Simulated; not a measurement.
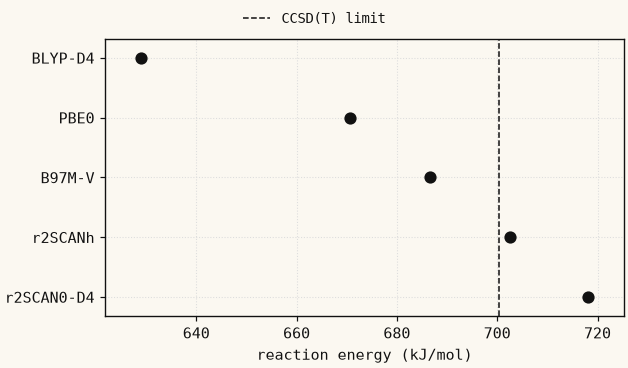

Electronic reaction energy of SiH₂O₂Br₂ (O[Si](O)(Br)Br) → SiBr₂ (Br[Si]Br) [singlet] + H₂O₂ (OO) (SMILES in brackets) at several levels (functionals in def2-TZVPP unless a basis is named), isolated molecules at PBE0-D4 triple-zeta geometries, minima by their frequencies, no zero-point or thermal terms. The line is frozen-core CCSD(T) at the basis limit (MP2 extrapolated from triple and quadruple zeta, plus CCSD(T) less MP2 in a smaller set). No dispersion term is added to PBE0 and r2SCANh. The limit lies 12.2 kJ/mol from CCSD(T)/def2-TZVPP, so the line itself is uncertain by a part of that.

Which level comes closest to the line (CCSD(T) limit), and which misses most?

Closest r2SCANh (702.5 kJ/mol), against 700.4 kJ/mol; farthest BLYP-D4 (629.0 kJ/mol).

Give the values.

| level | kJ/mol | less CCSD(T) limit |
| --- | --- | --- |
| BLYP-D4 | 629.0 | −71.5 |
| PBE0 | 670.6 | −29.9 |
| B97M-V | 686.6 | −13.9 |
| r2SCANh | 702.5 | 2.1 |
| r2SCAN0-D4 | 718.1 | 17.7 |
| CCSD(T) limit | 700.4 | 0.0 |

Caveats: no scalar relativity up to krypton; outer-core shells are correlated without core-valence functions, which makes the correlated values less sure.
